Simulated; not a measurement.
A series of calculations on SiH₄O

### Relaxation

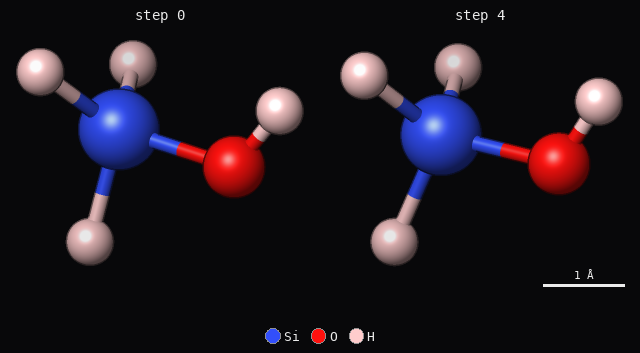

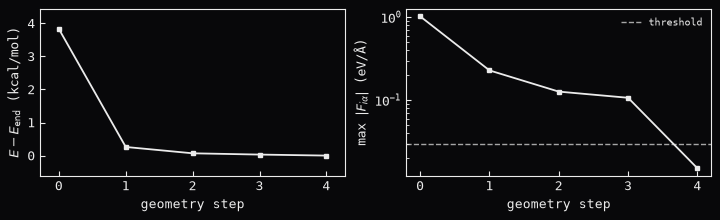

First and last geometry of a relaxation of SiH$_{4}$O, with the history of the run. A ball-and-stick model, seen at a tilt.

The run was meant to prepare an end point of a later path (reaction) calculation, from a guessed geometry; whether the relaxed structure still is that end point isn't judged here.

These are results of RKS PBE0/cc-pVDZ, not measurements. (no spin polarisation; force threshold 0.03 eV/Å; at most 50 steps)

What do the curves and the structures tell?

Answer. It converged. An H atom moves most after the best rigid fit: 0.22 Å. By element the largest moves are H 0.22 Å, O 0.08 Å, Si 0.08 Å. Near-neighbour distances that change, for instance: H–Si 1.458 → 1.491 Å, O–Si 1.675 → 1.688 Å. Bond angles that change, for instance: O–Si–H 91.4° → 105.3°, O–Si–H 115.2° → 111.9°, Si–O–H 117.9° → 114.8°. The energy falls by 3.83 kcal/mol in 4 geometry steps. Largest force component: 1 eV/Å at the start, 0.015 eV/Å at the end.

| step | E − E(0), kcal/mol | largest force component, eV/Å |
| --- | --- | --- |
| 0 | 0.00 | 1.0208 |
| 1 | -3.57 | 0.2280 |
| 2 | -3.76 | 0.1266 |
| 3 | -3.80 | 0.1067 |
| 4 | -3.83 | 0.0151 |

### Relaxation

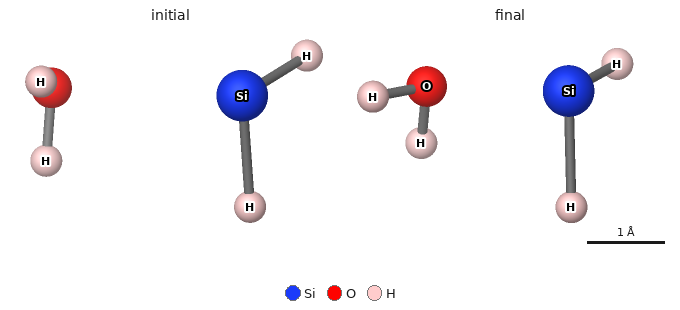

The structure of SiH4O before (left) and after (right) a relaxation, at one scale.

Style: ball-and-stick. Shown at a tilt.

The run was meant to prepare an end point of a later path (reaction) calculation, from a guessed geometry; whether the relaxed structure still is that end point isn't judged here.

Computed with RKS PBE0/cc-pVDZ. Set-up: no spin polarisation; force threshold 0.03 eV/Å; at most 50 steps.

**Summarise the run.**

Over 7 geometry steps the energy falls by 0.529 eV. The largest force component goes from 1.2 to 0.029 eV/Å. The O atom moves most after the best rigid fit: 0.57 Å. Largest moves by element: O 0.57 Å, H 0.53 Å, Si 0.20 Å. Near-neighbour distances that change, for instance: O–Si 2.855 → 2.097 Å, H–O 0.988 → 0.968 Å, H–Si 1.545 → 1.550 Å. Among the angles between lasting bonds that change: H–O–H 103.0° → 105.9°. The run took 3.6 s on 1 thread of AMD EPYC 9R45 96-Core Processor (Zen 5) (shared host), peak memory 0.12 GiB.

Limits of the set-up: the start holds two separate molecules, 2.7 Å apart at their closest, whose relative position is a soft coordinate and is computed without a dispersion correction.

### Path

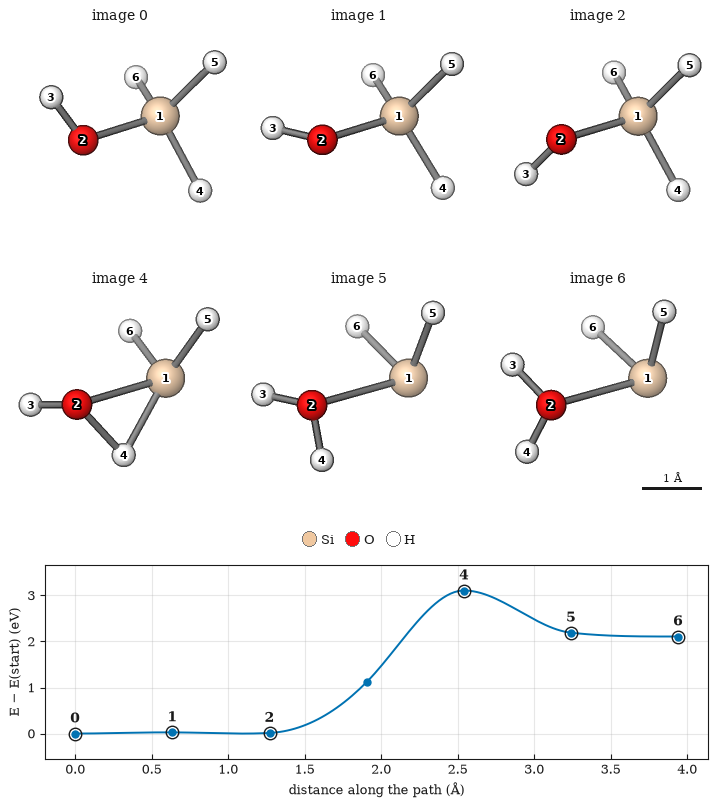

NEB run on SiH$_{4}$O. Images are numbered from 0 (start) to 6 (end). Style: ball-and-stick. Shown at a tilt.

Theory: RKS PBE0/cc-pVDZ.

Input
```yaml
crystal:
  periodic: [false, false, false]
  atoms:
    - { symbol: Si, position_ang: [0.299091, -0.020775, 0.075065] }
    - { symbol: O, position_ang: [0.607513, -0.113556, 1.731828] }
    - { symbol: H, position_ang: [-0.1778, -0.170688, 2.287315] }
    - { symbol: H, position_ang: [1.64065, 0.05451, -0.571884] }
    - { symbol: H, position_ang: [-0.506791, 1.195509, -0.278176] }
    - { symbol: H, position_ang: [-0.442162, -1.2264, -0.425546] }
basis:
  gaussian: { orbitals: cc-pVDZ }
hamiltonian:
  xc: pbe0
neb:
  order_check: false
  images: 5
  f_tol: 0.05
  max_iterations: 60
  final_atoms:
    - { symbol: Si, position_ang: [0.03853383, 0.19567298, -0.74062528] }
    - { symbol: O, position_ang: [0.95381792, 0.16017017, 1.14620154] }
    - { symbol: H, position_ang: [0.39901052, -0.32652386, 1.77283328] }
    - { symbol: H, position_ang: [1.78223525, -0.33615778, 1.08421157] }
    - { symbol: H, position_ang: [-1.02839584, 1.1120819, -0.12211628] }
    - { symbol: H, position_ang: [-0.72470069, -1.0866434, -0.32190283] }
  initial_path:
    images:
      - { positions_ang: [[0.299091, -0.020775, 0.075065], [0.607513, -0.113556, 1.731828], [-0.1778, -0.170688, 2.287315], [1.64065, 0.05451, -0.571884], [-0.506791, 1.195509, -0.278176], [-0.442162, -1.2264, -0.425546]] }
      - { positions_ang: [[0.20015301, -0.01379887, 0.04966835], [0.74930913, -0.07583606, 1.6782743], [-0.07795245, -0.20770592, 2.15947781], [1.63700572, 0.03628181, -0.27257848], [-0.56549017, 1.19426584, -0.3488972], [-0.52252424, -1.21460679, -0.44734279]] }
      - { positions_ang: [[0.10121503, -0.00682275, 0.0242717], [0.89110526, -0.03811613, 1.62472061], [0.0218951, -0.24472385, 2.03164062], [1.63336144, 0.01805362, 0.02672705], [-0.62418935, 1.19302268, -0.4196184], [-0.60288648, -1.20281358, -0.46913957]] }
      - { positions_ang: [[0.00227704, 0.00015338, -0.00112495], [1.03290138, -0.00039619, 1.57116691], [0.12174265, -0.28174177, 1.90380342], [1.62971716, -0.00017457, 0.32603257], [-0.68288852, 1.19177953, -0.4903396], [-0.68324872, -1.19102037, -0.49093636]] }
      - { positions_ang: [[0.01436264, 0.06532658, -0.24762506], [1.00654023, 0.05312593, 1.42951179], [0.21416528, -0.29666914, 1.86014671], [1.68055652, -0.11216897, 0.57875891], [-0.79805762, 1.16521365, -0.36759849], [-0.69706604, -1.15622805, -0.43459185]] }
      - { positions_ang: [[0.02644824, 0.13049978, -0.49412517], [0.98017907, 0.10664805, 1.28785666], [0.3065879, -0.3115965, 1.81648999], [1.73139589, -0.22416338, 0.83148524], [-0.91322673, 1.13864777, -0.24485738], [-0.71088337, -1.12143572, -0.37824734]] }
      - { positions_ang: [[0.03853383, 0.19567298, -0.74062528], [0.95381792, 0.16017017, 1.14620154], [0.39901052, -0.32652386, 1.77283328], [1.78223525, -0.33615778, 1.08421157], [-1.02839584, 1.1120819, -0.12211628], [-0.72470069, -1.0866434, -0.32190283]] }
```

Run as
```bash
dft run input.yaml --threads 1 --pin off --max-ram 2048MiB --backend cpu --events-out ev --progress --plain --runs-dir out
```

> What happens along the path, and what is the barrier?

The highest point, image 4, lies 3.11 eV above the start and 1.00 eV above the end; the end is at +2.11 eV relative to the start. The path has more than one stage, and so few images may leave a stage unresolved. Breaking: Si1–H4 (1.49 → 1.61 at the top → 2.58 Å). Forming: O2–H4 (2.53 → 1.31 at the top → 0.97 Å). The band converged in 18 iterations. The largest component of the band force went from 5.2 to 0.035 eV/Å. The climbing image converged on the top of the path. Its vibrational analysis gives one imaginary mode (1464i cm⁻¹), as a transition state must have.

Cost: 37 s on 1 thread of AMD EPYC 9R45 96-Core Processor (Zen 5) (shared host), peak memory 0.12 GiB.
